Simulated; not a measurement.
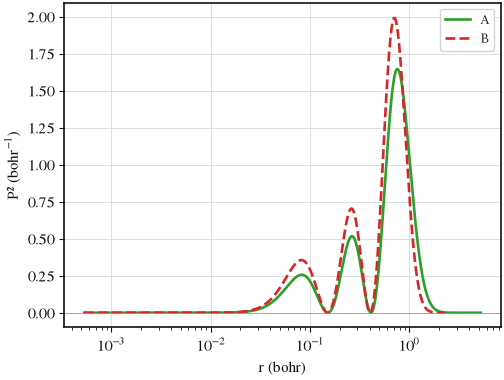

Two charge states of plutonium were computed: Pu²⁴⁺ in [Xe] 4f14 5d2 (high spin); Pu⁴⁺ in [Rn] 5f4 (high spin). The calculation used the in-house radial solver at this level: scalar-relativistic Kohn-Sham, SCAN, spin-polarised, spherical densities, finite nucleus.

The plot shows P² of the 5d up orbital in both runs (large components where relativistic).

Assign A and B.

A is Pu⁴⁺ in [Rn] 5f4 (high spin) (⟨r⟩ = 0.838 bohr, eigenvalue −152.1 eV); B is Pu²⁴⁺ in [Xe] 4f14 5d2 (high spin) (⟨r⟩ = 0.732 bohr, eigenvalue −617.8 eV). Fewer electrons screen less, so the orbital shrinks.

Of two timed runs behind this, the shorter needed 0.27 s of wall time and the longer 0.36 s, on one thread (processor not recorded).
